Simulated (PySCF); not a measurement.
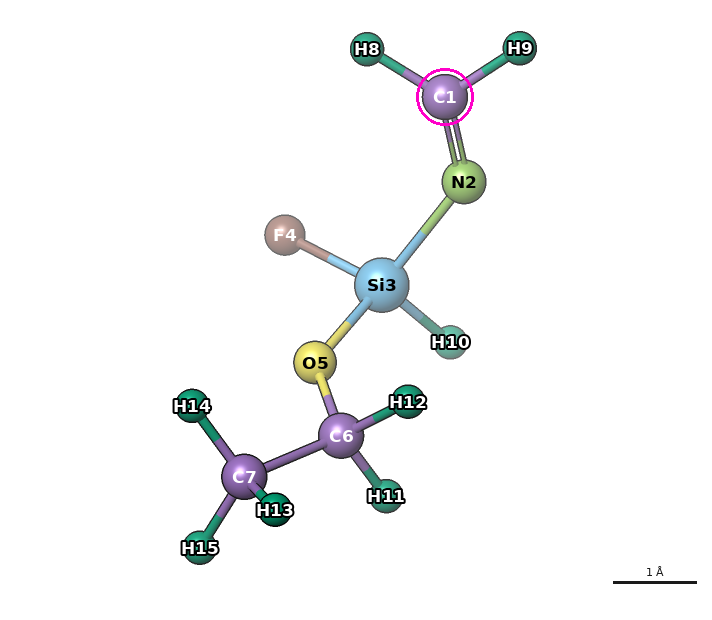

Orthographic view. Atoms fade into the background with distance from the viewer. Geometry: a frame of a GFN2-xTB molecular-dynamics simulation, not a minimum.

> Name the neighbours of the circled atom.

The circled atom is C1; it is bonded to N2, H8, H9.

> What is the shortest path along bonds from the circled atom to H12?

C1–N2–Si3–O5–C6–H12, 5 bonds; through space the two are 4.00 Å apart.

> Which atom is nearest the viewer?

H13, 2.3 Å in front of the mean position.

> Which two atoms are farthest apart in space?

H9 and H15, 7.21 Å.

Cost: the PBE0/pcSseg-1 NMR shielding run behind this (15 atoms in its input) needed 55 s (wall time) on one thread (processor not recorded).
